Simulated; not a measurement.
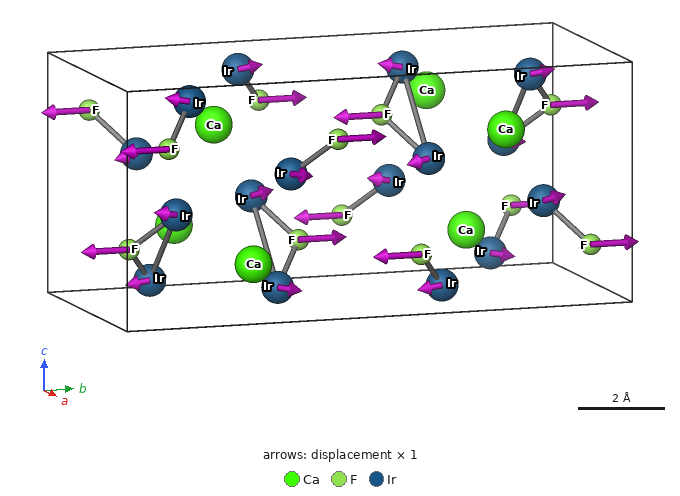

This is a relaxation of a crystal of CaIr₄F₂ (a generated structure, set up in Ccce). The starting structure is drawn; purple arrows show the displacements (the part carried along by the change of the cell is left out), at their true length.

A ball-and-stick model of the conventional cell (2 times the calculation's cell), seen slightly off an axis. Lengths and directions refer to the drawn axes.

The start is a swapped structure.

All numbers below come from an electronic-structure code, DFT, PAW plane waves, r2SCAN.

The input:
```yaml
crystal:
  lattice:
    - [5.705507, 0.0, 0.0]
    - [2.852753, -6.258534, 0.0]
    - [0.0, 0.0, -5.702626]
  atoms:
    - { symbol: Ca, position: [0.25, 0.5, 0.75] }
    - { symbol: Ca, position: [0.75, 0.5, 0.25] }
    - { symbol: F, position: [0.58227, 0.83546, 0.75] }
    - { symbol: F, position: [0.91773, 0.16454, 0.75] }
    - { symbol: F, position: [0.41773, 0.16454, 0.25] }
    - { symbol: F, position: [0.08227, 0.83546, 0.25] }
    - { symbol: Ir, position: [0.48323, 0.70094, 0.9135] }
    - { symbol: Ir, position: [0.01677, 0.29906, 0.9135] }
    - { symbol: Ir, position: [0.68417, 0.29906, 0.5865] }
    - { symbol: Ir, position: [0.81583, 0.70094, 0.5865] }
    - { symbol: Ir, position: [0.51677, 0.29906, 0.0865] }
    - { symbol: Ir, position: [0.98323, 0.70094, 0.0865] }
    - { symbol: Ir, position: [0.31583, 0.70094, 0.4135] }
    - { symbol: Ir, position: [0.18417, 0.29906, 0.4135] }
  symmetry: { tolerance: 0.0003 }
kpoints:
  mp_grid: { grid: [4, 4, 4], shift: [0, 0, 0] }
magnetization:
  spin_polarized: false
scf:
  occupations: { method: fermi_dirac }
  lower_state_search: "off"
hamiltonian:
  pseudopotentials: { kind: paw }
  xc: r2scan
basis:
  ecutwfc: 500
  fft_grid_basis: typed
relax:
  max_steps: 60
  cell: { p_target: 20.0 }
  f_tol: 0.03
output:
  forces: true
  stress: true
  eigenvalues: true
  bader: true
  populations: true
  elf: true
  write_potential: true
  volumetric_format: npy
  dos:
    e_range: [-12, 8]
    de: 0.05
    projected: { site_lists: { Ca: [Ca], F: [F], Ir: [Ir] } }
  write_density: true
checkpoint:
  read: saved_state
```

Command:
```bash
dft run input.yaml --threads 2 --pin off --max-ram 2560MiB --backend cpu --events-out ev --progress --plain --runs-dir out
```

Which element moves most?

Answer. Fluorine: up to 1.20 Å, against 0.61 Å for iridium.

What did the optimiser do to the structure, and how much energy did it gain?

Answer. The energy falls by 2983 meV per atom in 18 accepted moves (21 points after the start). With the target pressure of 20 GPa, the enthalpy E + pV changes by −2997 meV per atom. Largest force component: 24 eV/Å at the start, 0.0033 eV/Å at the end. Pressure: 98.35 GPa at the start and 20.01 GPa at the end. The line search rejected the trial step at point 13 of the run. At 2 points the geometry stayed and the basis and grid were re-selected for the new cell (energy shift of 25.0 meV per atom at most each time). The largest moves relative to the cell, 1.20 Å, are those of F3, F4, F5 and F6. F6 goes along −b. By element the largest moves are F 1.20 Å, Ir 0.61 Å. Ca stays in place. The drawn cell changes as follows: a 5.706 → 4.883 Å (−14.4 %), b 12.517 → 16.926 Å (+35.2 %), c 5.703 → 4.890 Å (−14.3 %); the volume changes by −0.8 %. Near-neighbour distances that change, for instance: F3–Ir11 3.606 → 2.783 Å, F3–Ir8 3.593 → 2.781 Å, F3–Ir10 1.574 → 2.170 Å, Ca1–Ca2 4.033 → 3.455 Å. Bond angles that change, for instance: Ir8–F4–Ir9 115.3° → 72.4°. The space group stays Ccce (No. 68).

Time and hardware: the run behind this (14 atoms in its input) took 29 min of wall time on 2 threads of Arm Neoverse N1, with a peak memory of 1.3 GiB. The host was shared, and the program was a development build.
